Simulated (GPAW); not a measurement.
# Eigenchannels: Rh chain with two B atoms in line

The transmission of a Rh chain with two B atoms in line is taken apart here into eigenchannels, independent ways through the junction (PBE in GPAW, DZP basis). They are numbered by size at each energy, so that one number can stand for different waves at different energies. Both spins are treated alike.

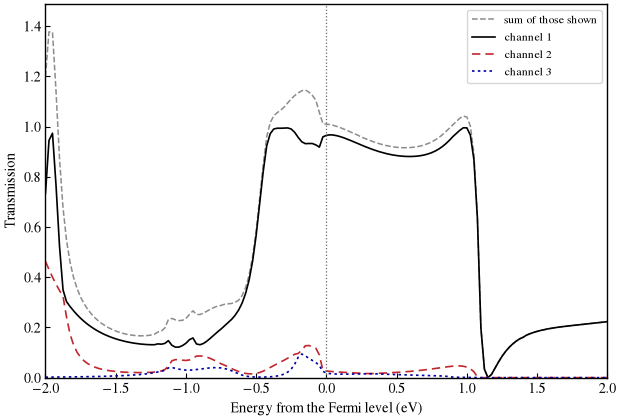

At the Fermi level channel 1, channel 2 and channel 3 pass 0.96, 0.03 and 0.02 of an electron wave for each spin; at low temperature one of them carries about 95 % of the current. The leads are straight, evenly spaced chains, which a free chain of such atoms needn't be. Between the leads the chain isn't straight: an atom stands 0.8 Å off the axis.

Values given without a source come from calculations.

Cost of the run (GPAW, transmission, PBE, LCAO, BRh8, 18 atoms, k-mesh 1×1×2, basis dzp, transverse mesh 1×1): 5.7 min of wall time on 1 thread of Intel Xeon 6975P-C (Granite Rapids), shared host.
